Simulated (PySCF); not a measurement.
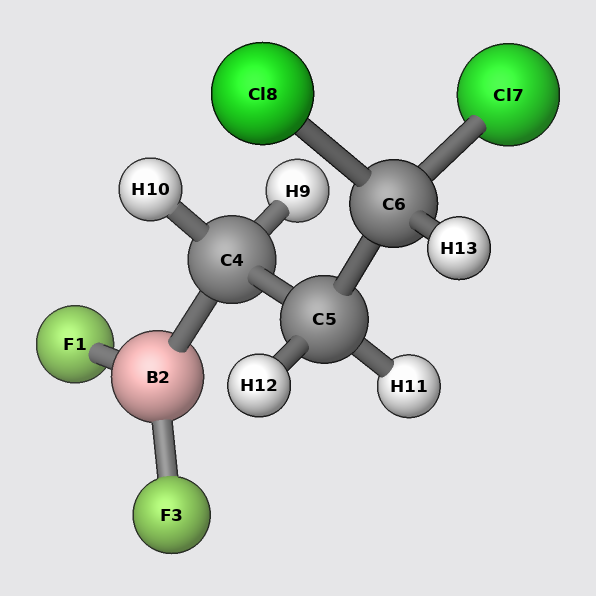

Computed geometry: GFN2-xTB optimisation. No frequency run is at hand to confirm it as a minimum. Properties computed with B3LYP/pcJ-1 indirect spin-spin coupling, non-relativistic, gas phase (PySCF 2.14.0). Isotopes: 11B, 13C, 19F, 1H.

Give the spin–spin coupling constants of these pairs, with the number of bonds between them: B2/C4, B2/H10, F1/H10, B2/H11, F3/C5.

```tsv
pair	bonds apart	J (Hz)
B2, C4	1	83.9
B2, H10	2	−6.9
F1, H10	3	−0.8
B2, H11	3	2.0
F3, C5	3	−2.0
```

Density functionals are unreliable for couplings to fluorine, so those rows may be far off.

The geometry is semi-empirical. Around B such bond lengths and angles can be off by a tenth of an ångström or more and by several degrees, and values that hang on the shape move with them.

Cost: the B3LYP/pcJ-1 indirect spin-spin coupling run behind this (13 atoms in its input) took 50 s on one thread (processor not recorded).
